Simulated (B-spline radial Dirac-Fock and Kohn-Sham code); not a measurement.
Neutral californium ([Rn] 5f10 7s1 7p1), which is not the ground configuration. Computed with a B-spline radial atomic code: Dirac–Fock ΔSCF energies in intermediate coupling of the two holes, Coulomb rates, valence shells as spectators.

A figure with this caption is to be made: «The Auger multiplet of an N7 hole with both final holes in O45, lines labelled by the leading pair of holes and J, broadened by 0.30 eV full width. Kinetic energies count from the vacuum level; very weak lines are left out. Lines are named by their largest jj component, which in light atoms can differ from the customary names.» What will it show?

The strongest line is N7-O4O5 J=4 at 227.9 eV (51 % of the multiplet), followed by N7-O5O5 J=4 at 243.7 eV (21 %), N7-O5O5 J=2 at 241.6 eV (8.8 %), N7-O4O5 J=3 at 231.6 eV (6.7 %). The lines shown span 212.0 eV to 243.7 eV.

The result:

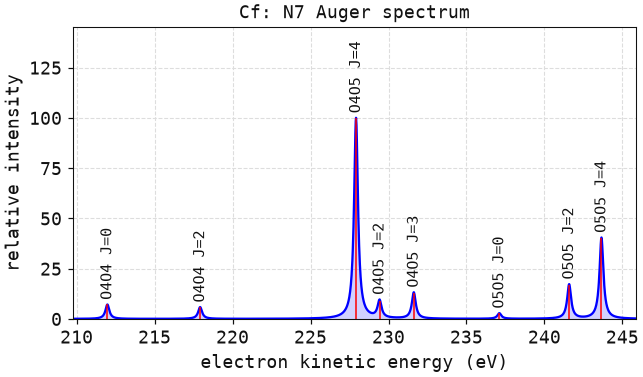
